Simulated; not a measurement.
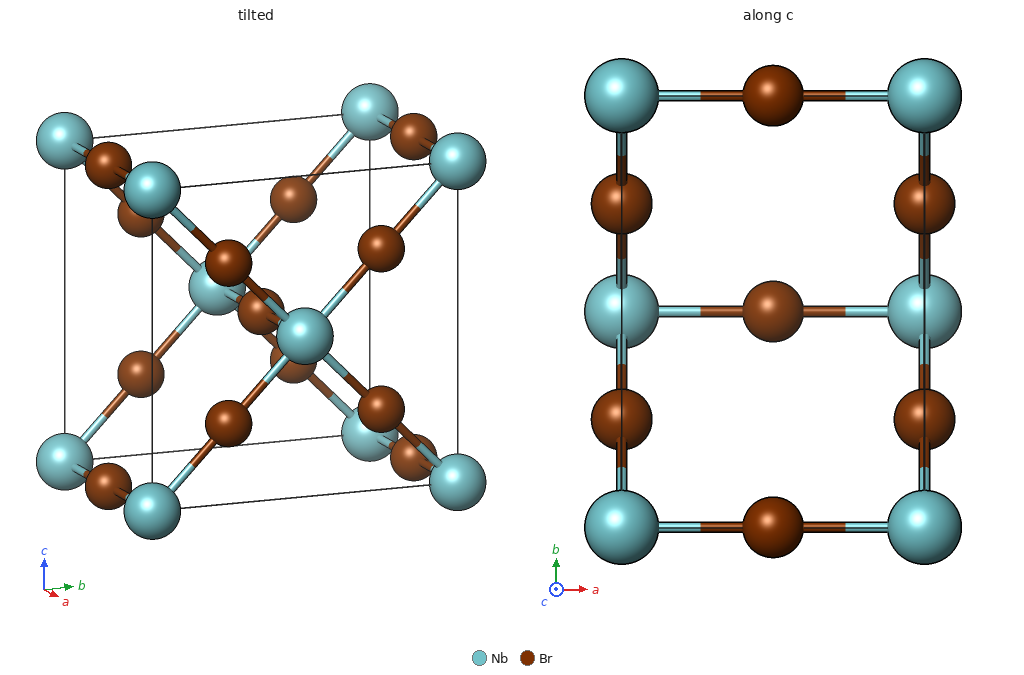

Ball-and-stick representation of a periodic structure, projected slightly off an axis and along the c axis. The parallelepiped is the unit cell.

NbBr3, a = 5.197 Å, b = 7.407 Å, c = 7.407 Å, α = 90.00°, β = 90.00°, γ = 90.00°. Strictly the space group is P4/mmm (No. 123, within 0.01 Å). It is a distorted form of a primitive cubic structure, space group Pm-3m (No. 221) within 0.25 Å: ReO₃ type. Its origin is a structure type filled with these elements by a generator (whether the compound takes this form wasn't checked). Earlier steps of the study, as a rule a relaxation of our own, may have changed the cell and positions, so they can lie some per cent off the listed ones. It was run through an electronic-structure code as a DFT input.

This one geometry was computed with an electronic-structure code (DFT, plane waves, PAW) at three levels of theory: r2SCAN, LDA and PBEsol.

### Which level gives the highest pressure at this volume, and what does that say about its equilibrium volume?

Highest: r2SCAN (0.1 GPa), which points to the largest equilibrium volume. Lowest, with the smallest volume: LDA (-3.7 GPa). Levels within 0.5 GPa of each other can't be told apart.

### How does the band gap change with the level of theory?

All levels give a metal.

### Collect the results in a table.

| level | cutoff (eV) | k-mesh of the run's cell | gap (eV) | pressure (GPa) | absolute moment (μB/atom) |
| --- | --- | --- | --- | --- | --- |
| r2SCAN | 500 | 6×6×3 | metal | 0.1 | 0.48 |
| LDA | 420 | 6×6×3 | metal | -3.7 | 0.30 |
| PBEsol | 420 | 6×6×3 | metal | -2.1 | 0.38 |

Gaps are taken on the k-mesh, the band path or extra points of each run.

Wall-clock times with 8 atoms in the input: LDA single point, 26 s; PBEsol single point, 28 s; r2SCAN single point, 80 s. They ran on 2 threads of Arm Neoverse V2. Launch command: `dft run input.yaml --threads 2 --pin off --max-ram 2662MiB --backend cpu --events-out ev --progress --plain --runs-dir out`. The times give a sense of scale, and aren't a controlled comparison. The hosts were shared, so the times are rough. The program was a development build.
